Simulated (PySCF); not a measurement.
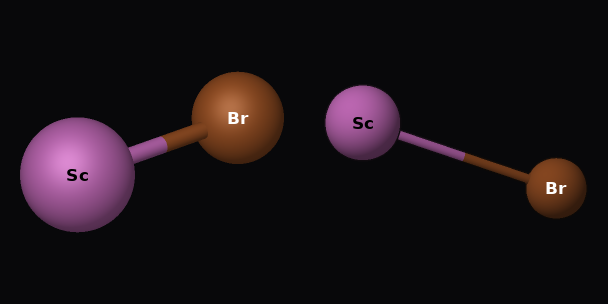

Source: calculation with PySCF.

The same structure drawn twice, from different directions.

Charge 0, singlet.

Description:

It has 2 atoms: 1 scandium and 1 bromine (ScBr). Its SMILES string is `[Sc][Br]`. This geometry has C∞v symmetry.

Timing: the PBE0-D3(BJ)/def2-TZVP geometry optimisation behind this (2 atoms in its input) took 16 s of wall time on one thread of Arm Neoverse V1, with a peak memory of 0.36 GiB. The host was shared, so the time is rough.
